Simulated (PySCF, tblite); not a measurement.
# C₃H₆GeN radical: geometry, infrared bands and EPR parameters

Aim: predict the infrared bands and EPR parameters of C₃H₆GeN radical (`[H]/N=C\C=[C]/[GeH3]`).

The runs use tblite 0.8.0 and PySCF 2.14.0, with density-fitted response routines of our own; the level of theory stands in each step. All values are computed, except where a source is named. Atoms count from 0, in the outputs and in this text.

## Step 1: The starting structure

11 atoms, charge 0, multiplicity 2; geometry from: force field or distance geometry start.

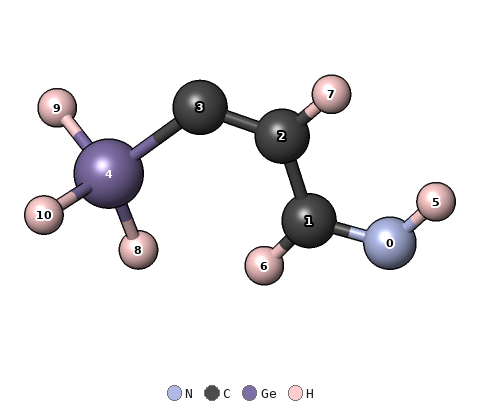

As it starts; nitrogen light blue, carbon dark grey, germanium purple, hydrogen pink, atoms numbered; sticks join atoms by distance.

## Step 2: Relaxing the molecule with GFN2-xTB

The job: settings as JSON, then the geometry in Å.

```
{"job": {"kind": "relax", "xc": "GFN2-xTB", "basis": "xTB"}, "charge": 0, "multiplicity": 2}
N     -2.207600    -0.921200     0.841500
C     -1.068100    -0.581700     0.400800
C     -0.785800     0.823800     0.203400
C      0.362000     1.268900    -0.250400
Ge     1.795500     0.093300    -0.641200
H     -2.942000    -0.192100     1.032600
H     -0.347600    -1.370000     0.221000
H     -1.562800     1.558000     0.415900
H      1.671100    -1.335100    -0.093100
H      3.068100     0.697700     0.038900
H      2.022500    -0.038900    -2.195500
```

The run is started by

```console
$ OMP_NUM_THREADS=1 python probes_run.py task.json out
```

This one command runs all jobs of the session in turn.

The log of the run:

```text
step      E/eV     max force
  0    -385.04248    2.473
  1    -385.19063    1.623
  2    -385.29375    1.374
  3    -385.33907    0.604
  4    -385.36001    0.490
  5    -385.37672    0.490
  6    -385.39195    0.337
  7    -385.40870    0.359
  8    -385.42279    0.368
  9    -385.43871    0.398
 10    -385.44890    0.347
 11    -385.45653    0.343
 12    -385.46359    0.278
 13    -385.47050    0.240
 14    -385.47638    0.234
 15    -385.48013    0.172
 16    -385.48248    0.156
 17    -385.48459    0.181
 18    -385.48693    0.176
 19    -385.48978    0.176
 20    -385.49366    0.212
 21    -385.49901    0.268
 22    -385.50552    0.292
 23    -385.51180    0.224
 24    -385.51593    0.156
 25    -385.51748    0.095
 26    -385.51832    0.080
 27    -385.51929    0.083
 28    -385.52021    0.092
 29    -385.52097    0.070
 30    -385.52138    0.058
 31    -385.52159    0.054
 32    -385.52181    0.063
 33    -385.52214    0.080
 34    -385.52249    0.065
 35    -385.52271    0.034
 36    -385.52283    0.027
 37    -385.52293    0.028
 38    -385.52304    0.033
 39    -385.52315    0.023
 40    -385.52320    0.020
 41    -385.52323    0.015
 42    -385.52327    0.018
 43    -385.52331    0.017
 44    -385.52336    0.016
 45    -385.52339    0.012
 46    -385.52341    0.012
 47    -385.52343    0.015
 48    -385.52348    0.018
 49    -385.52354    0.020
 50    -385.52360    0.020
 51    -385.52366    0.022
 52    -385.52371    0.023
 53    -385.52376    0.021
 54    -385.52384    0.018
 55    -385.52394    0.022
 56    -385.52405    0.026
 57    -385.52413    0.022
 58    -385.52418    0.018
 59    -385.52421    0.015
 60    -385.52424    0.014
 61    -385.52428    0.023
 62    -385.52435    0.036
 63    -385.52448    0.047
 64    -385.52469    0.054
 65    -385.52498    0.053
 66    -385.52527    0.043
 67    -385.52546    0.035
 68    -385.52556    0.034
 69    -385.52565    0.034
 70    -385.52575    0.036
 71    -385.52583    0.029
 72    -385.52585    0.009
```

Relaxation path: (not every step is listed)

```tsv
step	energy from step 0 (eV)	largest force (eV/Å)
0	0.0000	2.4734
1	-0.1481	1.6228
2	-0.2513	1.3739
3	-0.2966	0.6036
4	-0.3175	0.4901
5	-0.3342	0.4898
6	-0.3495	0.3365
7	-0.3662	0.3594
8	-0.3803	0.3675
13	-0.4280	0.2400
18	-0.4444	0.1761
23	-0.4693	0.2243
28	-0.4777	0.0922
33	-0.4797	0.0801
38	-0.4806	0.0330
43	-0.4808	0.0169
48	-0.4810	0.0177
53	-0.4813	0.0206
58	-0.4817	0.0181
63	-0.4820	0.0471
67	-0.4830	0.0345
68	-0.4831	0.0341
69	-0.4832	0.0336
70	-0.4833	0.0358
71	-0.4833	0.0292
72	-0.4834	0.0092
```

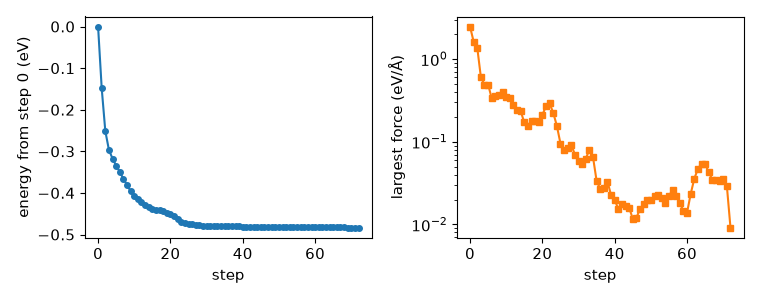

Energy and largest force along the relaxation.

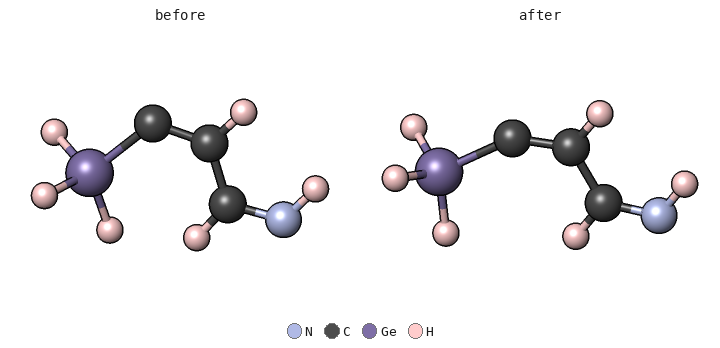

Before and after, at one scale.

Close pairs (by a distance rule), those that changed most:

```tsv
bond	before (Å)	after (Å)	change (Å)
Ge4–H10	1.576	1.491	-0.086
Ge4–H9	1.564	1.491	-0.074
N0–H5	1.052	1.018	-0.034
Ge4–H8	1.535	1.504	-0.031
C1–C2	1.447	1.478	+0.031
N0–C1	1.268	1.252	-0.016
C2–C3	1.312	1.304	-0.008
C2–H7	1.090	1.087	-0.003
```

The end geometry stands in the next job.

## Step 3: Infrared spectrum with GFN2-xTB

The job: settings as JSON, then the geometry in Å.

```
{"job": {"kind": "ir", "xc": "GFN2-xTB", "basis": "xTB"}, "charge": 0, "multiplicity": 2}
N     -2.486359    -0.859662     0.991868
C     -1.331326    -0.594766     0.588151
C     -0.811615     0.723341     0.168029
C      0.393922     0.914005    -0.291976
Ge     2.040689     0.088111    -0.731723
H     -3.145694    -0.085629     1.039094
H     -0.620406    -1.413342     0.529946
H     -1.525743     1.537068     0.266255
H      2.108068    -1.385365    -0.438906
H      3.111746     0.777780     0.042131
H      2.272141     0.301130    -2.188832
```

The log of the run:

```text
mode    cm-1     km/mol
  1      70.7      0.19
  2      80.5      2.84
  3     104.1      0.27
  4     240.5      3.44
  5     345.9      2.26
  6     426.4     19.53
  7     538.3    126.18
  8     544.9    132.66
  9     596.1     85.81
 10     685.0      0.93
 11     773.0    429.00
 12     821.6     65.06
 13     836.5     72.23
 14     842.1     98.71
 15     984.6      1.79
 16    1048.6     49.68
 17    1116.1    199.65
 18    1224.7     50.15
 19    1305.8     90.20
 20    1667.6    220.66
 21    1739.8    120.70
 22    1930.4    215.28
 23    2056.1    316.27
 24    2094.5    415.96
 25    2967.0     23.23
 26    3004.1     37.16
 27    3331.1     15.65
```

Which atoms move in the most intense modes:

```tsv
cm⁻¹	km/mol	atoms
538	126.2	C3 46 %, H8 26 %
545	132.7	H9 31 %, H10 29 %, C3 16 %, H8 14 %
773	429.0	H10 36 %, H9 36 %, H8 25 %
1116	199.7	H5 40 %, H7 20 %, H6 20 %
1668	220.7	C3 28 %, C1 26 %, C2 26 %, N0 17 %
1930	215.3	H8 92 %
2056	316.3	H10 47 %, H9 45 %
2094	416.0	H9 50 %, H10 48 %
```

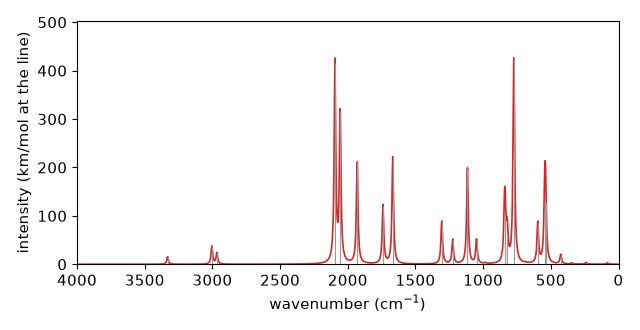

The infrared spectrum from these modes, unscaled. Lines are broadened to a width of 14 cm⁻¹ (Lorentzian).

## Step 4: EPR parameters: B3LYP/def2-TZVP-core+pcH-1

Settings changed since step 3:

```diff
@@ -1,2 +1,2 @@
-{"job": {"kind": "ir", "xc": "GFN2-xTB", "basis": "xTB"}, "charge": 0, "multiplicity": 2}
+{"job": {"kind": "epr", "basis": "pcH-1"}, "charge": 0, "multiplicity": 2}
 N     -2.486359    -0.859662     0.991868
```

Method: UKS B3LYP, def2-TZVP-core on Ge, pcH-1 on C H N, non-relativistic, mean-field spin-orbit, GIAO.

The log of the run:

```text
UKS, coarse grid
  cycle   1  E = -2249.53451715  |g| = 1.34e+00
  cycle   2  E = -2249.44792874  |g| = 9.55e-01
  cycle   3  E = -2249.55287082  |g| = 4.88e-01
  cycle   4  E = -2249.61203366  |g| = 2.15e-01
  cycle   5  E = -2249.63226389  |g| = 2.50e-02
  cycle   6  E = -2249.63254023  |g| = 1.30e-02
  cycle   7  E = -2249.63263311  |g| = 4.29e-03
  cycle   8  E = -2249.63265164  |g| = 1.77e-03
  cycle   9  E = -2249.63265961  |g| = 1.09e-03
  cycle  10  E = -2249.63266304  |g| = 5.47e-04
UKS, final grid
  cycle   1  E = -2249.63267224  |g| = 4.32e-04
  cycle   2  E = -2249.63267252  |g| = 5.41e-04
  cycle   3  E = -2249.63267271  |g| = 2.35e-04
  cycle   4  E = -2249.63267285  |g| = 1.88e-04
  cycle   5  E = -2249.63267294  |g| = 5.41e-05
  cycle   6  E = -2249.63267294  |g| = 4.91e-05
  cycle   7  E = -2249.63267295  |g| = 7.04e-06
E = -2249.63267295 Eh   <S^2> = 0.7607 (exact 0.7500)
g shifts (ppm)      1          2          3
  rmc          -152       -152       -152
  gc             13         23         26
  oz_so       -2038       -201        324
  total       -2177       -330        199
hyperfine (MHz)  atom isotope    a_iso     a_fc   dipolar eigenvalues
    0   14N      -1.65      -1.65     -4.38      0.17      4.21
    1   13C      85.14      85.17     -8.18     -3.72     11.90
    2   13C     -35.03     -35.02    -16.74      2.57     14.17
    3   13C     225.37     225.54    -78.82    -58.78    137.60
    4  73Ge      -5.97      -5.89     -3.21      0.86      2.35
    5    1H       5.74       5.74     -2.29     -1.77      4.06
    6    1H      -3.34      -3.34     -5.24     -1.21      6.44
    7    1H     126.31     126.31     -5.77     -4.88     10.65
    8    1H     114.64     114.64     -2.54     -1.41      3.96
    9    1H       5.05       5.06     -3.69     -2.51      6.20
   10    1H       3.61       3.62     -3.68     -2.50      6.18
```

Run time: 78 s. Hardware: 1 thread of Arm Neoverse V2, shared host; peak memory 1 GiB.

Principal g values 2.00014, 2.00199, 2.00252; g(iso) = 2.00155, against 2.00232 for a free electron.

Mean a(iso) over the nuclei that a row names, and the largest dipolar term of the row (other rows stand at the frozen geometry):

```tsv
nuclei	isotope	a(iso) (MHz)	a(iso) (G, at g = 2.0023)	largest dipolar term (MHz)
C3	13C	225.4	80.4	137.6
H7	1H	126.3	45.1	10.6
C1	13C	85.1	30.4	11.9
H8, H9, H10	1H	41.1	14.7	6.2
C2	13C	-35.0	-12.5	-16.7
Ge4	73Ge	-6.0	-2.1	-3.2
H5	1H	5.7	2.0	4.1
H6	1H	-3.3	-1.2	6.4
N0	14N	-1.7	-0.6	-4.4
```

Mulliken spin populations:

```tsv
atom	value (e)
N0	-0.02
C1	0.08
C2	-0.15
C3	0.98
Ge4	-0.02
H5	0.00
H6	0.00
H7	0.05
H8	0.06
H9	0.00
H10	0.00
```

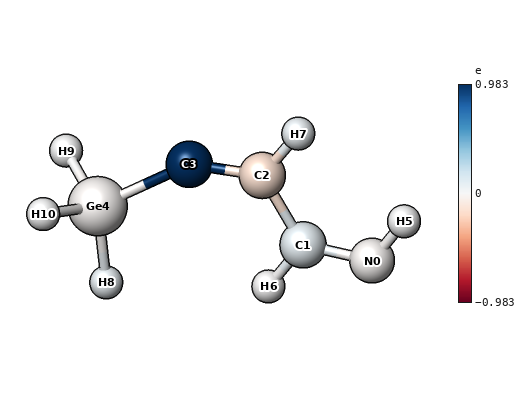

Mulliken spin populations, as colours on the atoms.

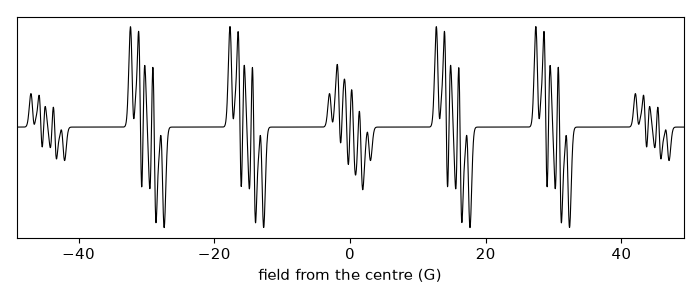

First-order isotropic spectrum (first derivative, main isotopes with spin only, couplings over 0.8 MHz, Gaussian width 0.3 G; couplings of the frozen geometry, rotation of groups not averaged beyond the rows shown).

Orbitals, density, ELF and potential are computed afterwards from the orbital file.

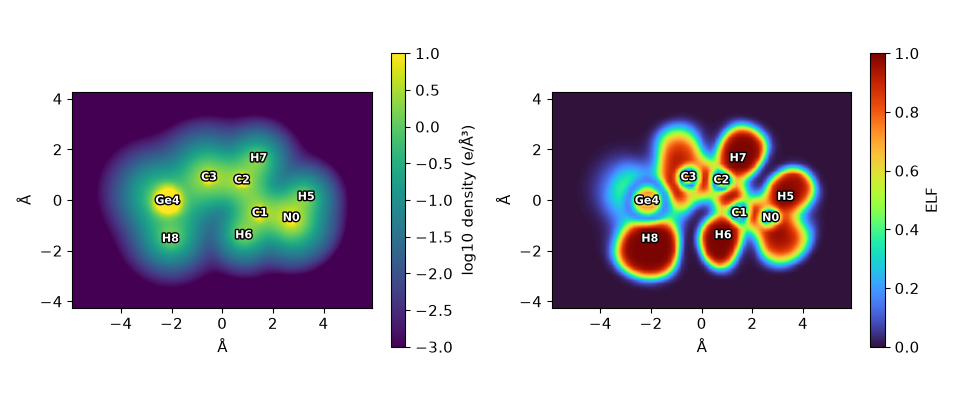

Density (left) and ELF (right) in a plane through or near 9 of the atoms.

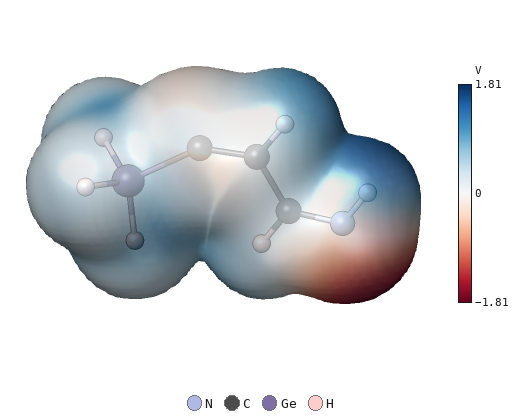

Electrostatic potential on the surface of density 0.002 e/bohr³; red is low, blue high. It runs from -1.81 V near N0 to 1.45 V near H5.

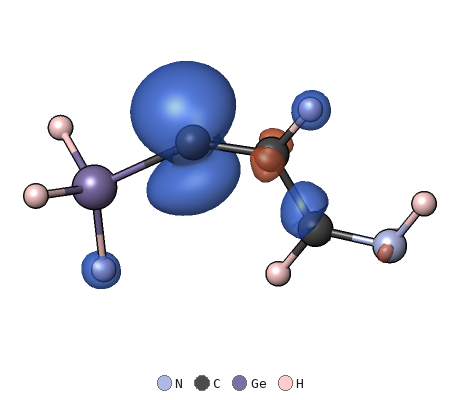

Spin density at ±0.05 e/Å³ (alpha excess blue, beta excess red).

## Step 5: Results

| quantity | value |
| --- | --- |
| strongest single infrared mode (GFN2-xTB) | 773 cm⁻¹, 429 km/mol |
| zero-point energy (GFN2-xTB) | 44.9 kcal/mol |
| g(iso) (B3LYP) | 2.00155 |
| ⟨S²⟩ | 0.761 (exact 0.75) |
| largest a(iso) (averaged by class) | 13C on C3, 225.4 MHz |
| potential on the surface of density 0.002 e/bohr³, 1st and 99th percentile | -1.81 V and 1.45 V |

What this shows: Over 72 steps the energy fell by 0.483 eV; of the close pairs, Ge4–H10 changed most, 1.576 to 1.491 Å. All 27 modes are real, so the xTB geometry is a minimum. The strongest single mode, at 773 cm⁻¹, moves mainly H10 and H9. Unscaled tight-binding wavenumbers are off by several per cent, some by more. Its intensities can rank the bands wrongly. Most of the unpaired spin sits on C3 (0.98 e). The isotropic g lies 0.8 ppt below the free-electron value. The hyperfine terms hold no scalar relativity, which the heavier nuclei need. These values are for one conformer; the search (at its own cheap level) found 2 more, at 0.63, 0.83 kcal/mol, and measured spectra average over such forms.
